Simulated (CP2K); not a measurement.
# C3H6O2 (ethyl formate) at HF/6-31G(d) (spherical functions)

What is the vertical singlet–triplet gap of C3H6O2 (ethyl formate) at HF/6-31G* (spherical functions)? 

Program for the calculation: CP2K 2026.2.

1 further run of the same task is left out (set aside as unsound or not needed).

## (1) Starting point

C3H6O2: 11 atoms, total charge 0, spin state singlet. SMILES: `CCOC=O`. The shape is that of a PBE0-D4/def2-TZVP optimisation. This is one conformer, not always the lowest.

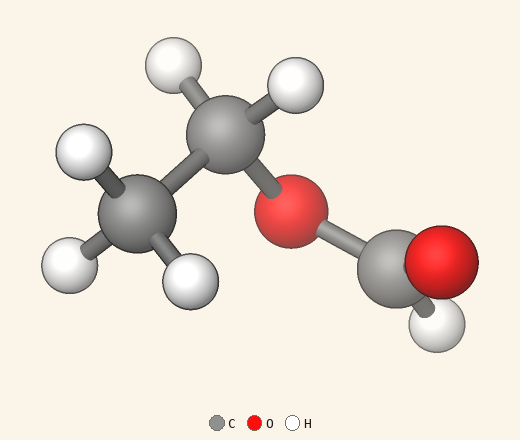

The structure, seen from a chosen angle (carbon grey, oxygen red, hydrogen white).

## (2) A single-point energy at HF/6-31G(d) (spherical functions)

Contents of molecule.inp:

```
&FORCE_EVAL
   METHOD QUICKSTEP
   &DFT
      BASIS_SET_FILE_NAME ./6_31gs.basis
      POTENTIAL_FILE_NAME POTENTIAL
      # Quickstep
      &QS
         METHOD GAPW
         EPS_DEFAULT 1.0E-10
      &END QS
      # real-space grids
      &MGRID
         CUTOFF 280
         REL_CUTOFF 50
         NGRIDS 4
      &END MGRID
      # cluster boundary conditions
      &POISSON
         PERIODIC NONE
         POISSON_SOLVER MULTIPOLE
      &END POISSON
      &SCF
         SCF_GUESS ATOMIC
         EPS_SCF 1.0E-07
         MAX_SCF 100
         ADDED_MOS 5
         &DIAGONALIZATION
            ALGORITHM STANDARD
         &END DIAGONALIZATION
         &MIXING
            METHOD DIRECT_P_MIXING
            ALPHA 0.4
         &END MIXING
      &END SCF
      &XC
         &XC_FUNCTIONAL NONE
         &END XC_FUNCTIONAL
         &HF
            FRACTION 1
            &SCREENING
               EPS_SCHWARZ 1.0E-10
            &END SCREENING
            &MEMORY
               MAX_MEMORY 1050
            &END MEMORY
         &END HF
      &END XC
      # extra output
      &PRINT
         &MOMENTS
            PERIODIC F
            REFERENCE COM
            MAX_MOMENT 1
         &END MOMENTS
         &MO ON
            ENERGIES T
            OCCUPATION_NUMBERS T
            NDIGITS 6
            &EACH
               QS_SCF 0
            &END EACH
            ADD_LAST NUMERIC
         &END MO
         &LOWDIN ON
         &END LOWDIN
         &HIRSHFELD OFF
         &END HIRSHFELD
      &END PRINT
   &END DFT
   &SUBSYS
      &CELL
         ABC 9.6 10.1 12
         PERIODIC NONE
      &END CELL
      &COORD
         C     -0.299500    -0.524900     1.232400
         C      0.160800     0.664100     0.426200
         O     -0.490700     0.711500    -0.855000
         C      0.057300    -0.014800    -1.824100
         O      1.038300    -0.694200    -1.733000
         H      0.156600    -0.494600     2.224600
         H     -0.004700    -1.457900     0.750600
         H     -1.384300    -0.515300     1.354300
         H      1.240500     0.642300     0.270000
         H     -0.114700     1.603600     0.905800
         H     -0.534200     0.107100    -2.743600
      &END COORD
      &TOPOLOGY
         &CENTER_COORDINATES
         &END CENTER_COORDINATES
      &END TOPOLOGY
      &KIND C
         BASIS_SET 6-31Gs
         POTENTIAL ALL
         LEBEDEV_GRID 194
         RADIAL_GRID 100
      &END KIND
      &KIND O
         BASIS_SET 6-31Gs
         POTENTIAL ALL
         LEBEDEV_GRID 194
         RADIAL_GRID 100
      &END KIND
      &KIND H
         BASIS_SET 6-31Gs
         POTENTIAL ALL
         LEBEDEV_GRID 194
         RADIAL_GRID 100
      &END KIND
   &END SUBSYS
&END FORCE_EVAL

&GLOBAL
   PROJECT molecule
   RUN_TYPE ENERGY
   PRINT_LEVEL MEDIUM
&END GLOBAL
```

Launch:

```sh
OMP_NUM_THREADS=1 cp2k.psmp molecule.inp > molecule.out
```

Log:

```text
CP2K| version string:                                       CP2K version 2026.2
[...]
 GLOBAL| Method name                                                        CP2K
[...]
 GLOBAL| Run type                                                         ENERGY
[...]
 DFT| Spin restricted Kohn-Sham (RKS) calculation                            RKS
 DFT| Multiplicity                                                             1
[...]
 DFT| Charge                                                                   0
[...]
 QS| Method:                                                                GAPW
[...]
 QS| Density cutoff [a.u.]:                                                140.0
[...]
 QS| Relative density cutoff [a.u.]:                                        25.0
[...]
                             - Atoms:                                         11
[...]
                             - Spherical basis functions:                     82
[...]
 Number of electrons:                                                         40
[...]
     1 P_Mix/Diag. 0.40E+00    2.8     0.52093604      -268.3464389914 -2.68E+02
[...]
    20 DIIS/Diag.  0.52E-07    0.4     0.00000003      -266.8242375127  5.68E-14
  *** SCF run converged in    20 steps ***
[...]
  Overlap energy of the core charge distribution:               0.00000775204636
  Self energy of the core charge distribution:               -241.62132406610706
  Core Hamiltonian energy:                                    -31.94088546608527
  Hartree energy:                                              80.73160496800304
  Exchange-correlation energy:                                  0.00000000000000
  Hartree-Fock Exchange energy:                               -34.20890208765655
[...]
                     Mulliken Population Analysis
 #  Atom  Element  Kind  Atomic population                           Net charge
       1     C        1          6.520321                             -0.520321
       2     C        1          6.009045                             -0.009045
       3     O        2          8.627360                             -0.627360
       4     C        1          5.411301                              0.588699
       5     O        2          8.550741                             -0.550741
       6     H        3          0.828742                              0.171258
       7     H        3          0.802076                              0.197924
       8     H        3          0.821569                              0.178431
       9     H        3          0.799220                              0.200780
      10     H        3          0.814894                              0.185106
      11     H        3          0.814732                              0.185268
 # Total charge                             40.000000                 -0.000000
[...]
  Dipole moment [Debye]
    X= -0.1223664E+01 Y=  0.1079881E+01 Z=  0.1091809E+01  Total=      1.9635534
 ENERGY| Total FORCE_EVAL ( QS ) energy [hartree]           -266.824237512665036
[...]
```

Run time: 11 s. Hardware: 1 thread of Arm Neoverse V1, shared host; peak memory 0.59 GiB.

## (3) The triplet at the same level

Contents of calc.inp:

```
&GLOBAL
   PROJECT_NAME calc
   RUN_TYPE ENERGY
   PRINT_LEVEL MEDIUM
&END GLOBAL

&FORCE_EVAL
   METHOD Quickstep
   &DFT
      BASIS_SET_FILE_NAME ./6_31gs.basis
      POTENTIAL_FILE_NAME POTENTIAL
      MULTIPLICITY 3
      UKS T
      &QS
         METHOD GAPW
         EPS_DEFAULT 1.0E-10
      &END QS
      # real-space grids
      &MGRID
         CUTOFF 280
         REL_CUTOFF 50
         NGRIDS 4
      &END MGRID
      &POISSON
         PERIODIC NONE
         POISSON_SOLVER MULTIPOLE
      &END POISSON
      # SCF settings
      &SCF
         SCF_GUESS ATOMIC
         EPS_SCF 1.0E-06
         MAX_SCF 40
         &OT
            MINIMIZER CG
            PRECONDITIONER FULL_SINGLE_INVERSE
         &END OT
         &OUTER_SCF
            EPS_SCF 1.0E-06
            MAX_SCF 8
         &END OUTER_SCF
      &END SCF
      # functional
      &XC
         &XC_FUNCTIONAL NONE
         &END XC_FUNCTIONAL
         &HF
            FRACTION 1
            &SCREENING
               EPS_SCHWARZ 1.0E-10
            &END SCREENING
            &MEMORY
               MAX_MEMORY 1050
            &END MEMORY
         &END HF
      &END XC
      # extra output
      &PRINT
         &MOMENTS
            PERIODIC F
            REFERENCE COM
            MAX_MOMENT 1
         &END MOMENTS
         &MO_CUBES
            NLUMO 1
            NHOMO -1
            WRITE_CUBE F
         &END MO_CUBES
         &LOWDIN ON
         &END LOWDIN
         &HIRSHFELD OFF
         &END HIRSHFELD
         &MO_MOLDEN ON
            NDIGITS 8
            NLUMO 1
         &END MO_MOLDEN
      &END PRINT
   &END DFT
   &SUBSYS
      # vacuum box
      &CELL
         ABC 9.6 10.1 12
         PERIODIC NONE
      &END CELL
      &COORD
         UNIT bohr
         C     -0.5659730    -0.9919172     2.3288985
         C      0.3038680     1.2549671     0.8054013
         O     -0.9272886     1.3445401    -1.6157158
         C      0.1082813    -0.0279679    -3.4470494
         O      1.9621026    -1.3118479    -3.2748954
         H      0.2959311    -0.9346585     4.2038847
         H     -0.0088817    -2.7550317     1.4184284
         H     -2.6159479    -0.9737759     2.5592561
         H      2.3442053     1.2137711     0.5102261
         H     -0.2167516     3.0303648     1.7117139
         H     -1.0094917     0.2023897    -5.1846526
      &END COORD
      &TOPOLOGY
         &CENTER_COORDINATES
         &END CENTER_COORDINATES
      &END TOPOLOGY
      &KIND C
         BASIS_SET 6-31Gs
         POTENTIAL ALL
         LEBEDEV_GRID 194
         RADIAL_GRID 100
      &END KIND
      &KIND O
         BASIS_SET 6-31Gs
         POTENTIAL ALL
         LEBEDEV_GRID 194
         RADIAL_GRID 100
      &END KIND
      &KIND H
         BASIS_SET 6-31Gs
         POTENTIAL ALL
         LEBEDEV_GRID 194
         RADIAL_GRID 100
      &END KIND
   &END SUBSYS
&END FORCE_EVAL
```

Launch:

```sh
OMP_NUM_THREADS=1 cp2k.psmp -i calc.inp -o calc.out
```

Log, cut to the lines that bear on the results:

```text
CP2K| version string:                                       CP2K version 2026.2
[...]
 GLOBAL| Method name                                                        CP2K
[...]
 GLOBAL| Run type                                                         ENERGY
[...]
 DFT| Spin unrestricted (spin-polarized) Kohn-Sham calculation               UKS
 DFT| Multiplicity                                                             3
[...]
 DFT| Charge                                                                   0
[...]
 QS| Method:                                                                GAPW
[...]
 QS| Density cutoff [a.u.]:                                                140.0
[...]
 QS| Relative density cutoff [a.u.]:                                        25.0
[...]
                             - Atoms:                                         11
[...]
                             - Spherical basis functions:                     82
[...]
 Number of electrons:                                                         21
[...]
     1 OT CG       0.80E-01    2.9     0.29433547      -247.7476775111 -2.48E+02
[...]
    10 OT CG       0.65E-01    0.6     0.00000095      -266.6560705991 -1.50E-10
  *** SCF run converged in    10 steps ***
[...]
  Overlap energy of the core charge distribution:               0.00000775204674
  Self energy of the core charge distribution:               -241.62132406610706
  Core Hamiltonian energy:                                    -31.49553419619419
  Hartree energy:                                              80.46007125742064
  Exchange-correlation energy:                                  0.00000000000000
  Hartree-Fock Exchange energy:                               -34.30519573907598
[...]
                     Mulliken Population Analysis
 #  Atom  Element  Kind  Atomic population (alpha,beta) Net charge  Spin moment
       1     C        1         3.256591     3.251312    -0.507903     0.005279
       2     C        1         3.006404     3.009160    -0.015564    -0.002757
       3     O        2         4.347683     4.271936    -0.619619     0.075747
       4     C        1         3.324187     2.420103     0.255710     0.904084
[...]
  Dipole moment [Debye]
    X=  0.2032211E+00 Y=  0.9401836E-02 Z=  0.9271739E+00  Total=      0.9492305
[...]
 HOMO - LUMO gap [eV] :   13.641005
 ENERGY| Total FORCE_EVAL ( QS ) energy [hartree]           -266.656070599093141
[...]
```

It took 3.8 min on 1 thread of Arm Neoverse V1, shared host; peak memory 0.62 GiB.

## (4) Outcome

Level: HF/6-31G* (spherical functions).

| quantity | value |
| --- | --- |
| singlet: total energy | -266.82424 Eh |
| singlet: dipole moment | 1.96 D |
| singlet: HOMO energy | -12.34 eV |
| singlet: LUMO energy | 5.11 eV |
| singlet: HOMO–LUMO gap | 17.46 eV |
| triplet: total energy | -266.65607 Eh |
| triplet: dipole moment | 0.95 D |
| triplet: HOMO energy (highest over α and β) | -6.51 eV |
| triplet: LUMO energy (lowest over α and β) | 1.38 eV |
| triplet: ⟨S²⟩ | 2.015 |
| vertical energy of the triplet above the singlet | 4.576 eV |

In words: At this shape the triplet lies 4.58 eV (442 kJ/mol) above the singlet.
